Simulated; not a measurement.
MgO: single-point calculation

MgO (slab, 4 atoms in the cell), computed with DFT, PBE, dispersion d3bj, plane waves, PAW, PAW set soft_1, no spin polarisation.

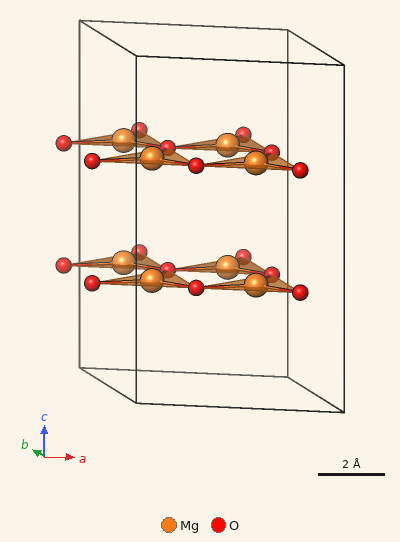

*The input geometry (polyhedral view of the 2 × 2 repeat of the cell, with the vacuum cut short, seen slightly off an axis; polyhedra are completed across the faces of the cell).*

**Key numbers**

```json
{"quantity": "outcome", "value": "converged"}
{"quantity": "electrons treated", "value": "32"}
{"quantity": "free energy", "value": "−4986.8282 eV"}
{"quantity": "Fermi energy", "value": "−0.970 eV"}
{"quantity": "gap on the k-point mesh", "value": "2.82 eV"}
{"quantity": "largest force (length of the vector)", "value": "0.035 eV/Å"}
{"quantity": "hardware", "value": "1 thread of Intel Xeon (Granite Rapids), 32 GiB of memory available, shared host"}
{"quantity": "wall time", "value": "0.84 s"}
{"quantity": "peak memory", "value": "0.34 GiB"}
```

**Notes**

Settings chosen away from the usual ones: kpoints.mp_grid.grid set to [3, 3, 1] (from [9, 9, 1]). These settings are looser than, or depart from, a standard set-up, so the numbers are not reference values for this system.

**The input**
```yaml
crystal:
  lattice:
    - [3.2945170974, 0.0, 0.0]
    - [-1.6472585487, 2.8531354995, 0.0]
    - [0.0, 0.0, 17.5]
  atoms:
    - { symbol: Mg, position: [0.3333333333, 0.6666666667, 0.2571428571] }
    - { symbol: O, position: [0.6666666667, 0.3333333333, 0.2571428571] }
    - { symbol: Mg, position: [0.3333333333, 0.6666666667, 0.4742857143] }
    - { symbol: O, position: [0.6666666667, 0.3333333333, 0.4742857143] }
basis:
  ecutwfc: 420
kpoints:
  mp_grid: { grid: [3, 3, 1] }
hamiltonian:
  xc: pbe
  pseudopotentials: { kind: paw, paw: { folder: soft_1 } }
  dispersion: d3bj
scf:
  occupations: { method: gaussian, width: 0.05 }
output:
  forces: true
  eigenvalues: true
efield:
  axis: 3
  dipole_correction: true
  ramp_width: 0.04
```

Run as:
```bash
dft run input.yaml --threads 1 --pin off --max-ram 3072MiB --backend cpu --events-out ev --progress --plain --runs-dir out
```

**The program's output**
```
Engine: dft, x86_64-unknown-linux-gnu
Pseudopotentials: kind: paw
Pseudopotential: Mg, paw, valence charge 10, recommended cutoff 420 eV (normal), [file]
Pseudopotential: O, paw, valence charge 6, recommended cutoff 420 eV (normal), [file]
Functional definition: PBE
  parameter kappa = 0.804
  parameter beta = 0.06672455060314922
  exchange = pbe_x(kappa = kappa, mu = beta*pi^2/3)
  correlation = pbe_c(beta = beta)
Crystal: 4 atoms, lattice volume = 164.495 Å³
Basis set: ecut = 420 eV, 3287 PW (Γ), exchange–correlation on 48×48×240 points (8 copies of the dense FFT grid, shifted against one another)
Bands: 20, of which v1, the nominal top of the filled ones, is band 16 counted from 1 (15 counted from 0)
Symmetry: 6 space group operations
k-points: 3 of 9 (time reversal used)
Non-local potential: Mg, projectors of the file, l = 0: 3, l = 1: 2, l = 2: 1
Non-local potential: O, projectors of the file, l = 0: 2, l = 1: 2, l = 2: 1
PAW form: soft (Blöchl's): semilocal exchange-correlation on the pseudo side does not see the compensation charge
PAW one-centre angular grid: Mg, 110 points (default); XC on 64 Gauss nodes
PAW one-centre angular grid: O, 110 points (default); XC on 64 Gauss nodes
Initial density: superposition of atomic densities (neutral atoms: chi_scale 0, normalization atom)
Initial wavefunctions: pseudopotential atomic-orbital guess
Functional: x = pbe(κ = 0.804, μ = 0.2195149727645171), c = pbe(β = 0.06672455060314922)
SCF iter   1: F=—  HF=-4993.214919 eV  |F-HF|=—  |Δ(HF+E_count)|=         —  Δρ=1.05e-1  dr2=2.18e1  ethr=3.10e-3  p=0.000 e·Å  D=4.61e-6 V/Å  ΔV_dip=-0.00 eV  dr2_dipole=6.05e-10  V_vac-E_F(+/−)=9.09/9.09 eV  ⟨swp⟩=6.7  Hψ=307  notcnv=0
efield: sawtooth ramp at fractional position 0.8457 (placed from the atoms, in the widest stretch of the axis that holds none; the zero of the levels goes with the place), width 0.0400; the density the first Hamiltonian is built on has a dipole p = 0.000 e·Å; the dipole correction subtracts the counter field D = 4.61e-6 V/Å, which shifts the + side's vacuum level by -0.00 eV against the − side's; the planar-averaged density in the ramp window peaks in size at 8.0e-6 e/Å³
preconditioner: auto → none  [insulator: Δε(μ)=6.348 eV  Ē_g=15.127 eV  σ=0.050 eV  W_gap=1.00  n_scr=10 (ndim 8)  ℏωp=11.6 eV  f_vac=0.542  D(μ)=0.00/eV (n_scr^D=0)  ε∞_Penn≈1.6]
SCF iter   2: F=—  HF=-4988.980606 eV  |F-HF|=—  |Δ(HF+E_count)|=    4.23e0  Δρ=9.26e-2  dr2=9.02e0  ethr=3.10e-3  p=0.000 e·Å  D=2.29e-5 V/Å  ΔV_dip=-0.00 eV  dr2_dipole=6.63e-9  V_vac-E_F(+/−)=3.59/3.60 eV  ⟨swp⟩=3.7  Hψ=160  notcnv=0
SCF iter   3: F=—  HF=-4986.917477 eV  |F-HF|=—  |Δ(HF+E_count)|=    2.06e0  Δρ=1.47e-2  dr2=4.42e-1  ethr=3.10e-3  p=-0.000 e·Å  D=-9.00e-6 V/Å  ΔV_dip=0.00 eV  dr2_dipole=3.90e-10  V_vac-E_F(+/−)=5.15/5.14 eV  ⟨swp⟩=2.7  Hψ=126  notcnv=0
SCF iter   4: F=—  HF=-4986.894917 eV  |F-HF|=—  |Δ(HF+E_count)|=   2.26e-2  Δρ=1.00e-2  dr2=2.69e-1  ethr=1.38e-3  p=0.000 e·Å  D=7.48e-5 V/Å  ΔV_dip=-0.00 eV  dr2_dipole=1.93e-8  V_vac-E_F(+/−)=3.07/3.07 eV  ⟨swp⟩=3.7  Hψ=113  notcnv=0
SCF iter   5: F=—  HF=-4986.847641 eV  |F-HF|=—  |Δ(HF+E_count)|=   4.73e-2  Δρ=5.61e-3  dr2=8.01e-2  ethr=8.40e-4  p=0.000 e·Å  D=1.47e-5 V/Å  ΔV_dip=-0.00 eV  dr2_dipole=1.79e-10  V_vac-E_F(+/−)=3.53/3.53 eV  ⟨swp⟩=2.3  Hψ=86  notcnv=0
SCF iter   6: F=—  HF=-4986.830791 eV  |F-HF|=—  |Δ(HF+E_count)|=   1.69e-2  Δρ=1.98e-3  dr2=1.03e-2  ethr=2.50e-4  p=0.000 e·Å  D=2.14e-5 V/Å  ΔV_dip=-0.00 eV  dr2_dipole=1.20e-9  V_vac-E_F(+/−)=3.78/3.78 eV  ⟨swp⟩=3.3  Hψ=91  notcnv=0
SCF iter   7: F=—  HF=-4986.828159 eV  |F-HF|=—  |Δ(HF+E_count)|=   2.63e-3  Δρ=2.52e-4  dr2=1.47e-4  ethr=3.23e-5  p=-0.000 e·Å  D=-2.06e-5 V/Å  ΔV_dip=0.00 eV  dr2_dipole=3.36e-9  V_vac-E_F(+/−)=3.94/3.94 eV  ⟨swp⟩=2.0  Hψ=86  notcnv=0
SCF iter   8: F=—  HF=-4986.828118 eV  |F-HF|=—  |Δ(HF+E_count)|=   4.17e-5  Δρ=3.43e-5  dr2=2.84e-6  ethr=4.60e-7  p=0.000 e·Å  D=4.31e-5 V/Å  ΔV_dip=-0.00 eV  dr2_dipole=8.53e-9  V_vac-E_F(+/−)=3.96/3.96 eV  ⟨swp⟩=2.0  Hψ=77  notcnv=0
SCF iter   9: F=—  HF=-4986.828230 eV  |F-HF|=—  |Δ(HF+E_count)|=   1.12e-4  Δρ=2.12e-5  dr2=6.52e-7  ethr=8.87e-9  p=-0.000 e·Å  D=-3.69e-5 V/Å  ΔV_dip=0.00 eV  dr2_dipole=9.53e-9  V_vac-E_F(+/−)=3.96/3.96 eV  ⟨swp⟩=2.0  Hψ=92  notcnv=0
SCF iter  10: F=-4986.828230 eV  HF=-4986.828230 eV  |F-HF|=6.34e-9  |Δ(HF+E_count)|=   1.47e-7  Δρ=3.19e-6  dr2=5.69e-9  ethr=3.13e-10  p=0.000 e·Å  D=2.96e-6 V/Å  ΔV_dip=-0.00 eV  dr2_dipole=2.00e-12  V_vac-E_F(+/−)=3.96/3.96 eV  ⟨swp⟩=5.3  Hψ=336  notcnv=0
SCF 1 converged in 10 iterations: F = -4986.828230 eV  dr2 = 5.69e-9
  greatest PAW one-centre occupation: 1.000 electrons in one spin orbital (limit 2), on the Mg atom at site 0 (counted from 0), in its partial waves of l = 1
```

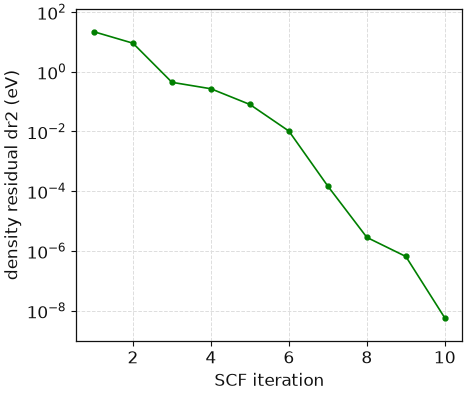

*Convergence of the self-consistent field: density residual dr2 against the SCF iteration.*

The residual falls at every step.

```
SCF converged after 10 iterations
Free energy (F): -4986.828230 eV
Harris-Foulkes:  -4986.828230 eV  (|F-HF|=6.34e-9)
Internal energy: -4986.828230 eV  (E = F + TS)
E sigma→0 (E₀):  -4986.828230 eV
Fermi energy:    -0.970124 eV
Dipole field:    D = 0.000005 V/Å  (p = 0.000005 e·Å, saw-weighted, corrected)
Work function:   Φ+ = 3.9592 eV   Φ− = 3.9593 eV
Levels:          The Fermi level and band energies are counted from a zero that moves with the ramp; work functions are not
--- Per-component energies (eV) ---
  E_band       = -905.623634
  E_kinetic    = 480.528753
  E_local      = -15678.665535  (includes V_loc(G=0)·N_el)
  E_nonlocal   = 494.393801
  E_hartree    = 7110.949598
  E_xc         = -198.129742
  E_vxc        = -253.394317  (∫ρ·V_xc dr)
  E_paw        = -926.020819  (= ΣΔE_a)
  E_vpaw       = -170.384734  (= ΣTr[D̂ρ^β])
  E_aug_tail   = 0.001049  (compensation charges beyond the density's cutoff)
  E_efield     = 0.000000  (sawtooth field / dipole correction)
  E_vefield    = 0.000000  (∫n·V_field dr)
  E_ewald      = 3730.560890
  E_disp       = -0.446224  (pairwise vdW)
  E_smearing   = -0.000000  (= −TS)
  E_closure    = -0.000000  (closes the sum)
  Σ components = -4986.828230   (vs F -4986.828230, Δ=0.00e0)
--- Forces (eV/Å), atoms counted from 1 ---
  atom   1  Mg     0.00000000     0.00000000     0.01028941
  atom   2  O      0.00000000    -0.00000000    -0.03463305
  atom   3  Mg     0.00000000     0.00000000    -0.01029421
  atom   4  O      0.00000000    -0.00000000     0.03462621
  max |Σ_I F_I| component: 1.16e-5 eV/Å
--- Band table (eV) ---
  k-point 0: bands = ["-74.5641", "-74.5640", "-41.4619", "-41.4610", "-41.2465", "-41.2465", "-41.2464", "-41.2464", "-17.8833", "-17.8510", "-3.8290", "-3.1669", "-2.8576", "-2.8576", "-2.8385", "-2.8385", "0.4388", "1.6247", "2.6083", "3.7696"]
  k-point 1: bands = ["-74.5628", "-74.5628", "-41.4600", "-41.4591", "-41.2707", "-41.2706", "-41.2520", "-41.2520", "-17.5493", "-17.5251", "-4.5181", "-4.3855", "-3.0874", "-3.0339", "-3.0056", "-2.6497", "2.8959", "3.6388", "3.8603", "5.3324"]
  k-point 2: bands = ["-74.5622", "-74.5621", "-41.4590", "-41.4581", "-41.2741", "-41.2740", "-41.2635", "-41.2634", "-17.3776", "-17.3577", "-4.2419", "-4.1750", "-4.1504", "-4.0673", "-2.6738", "-2.3797", "4.9233", "5.9447", "6.3202", "6.3537"]
```
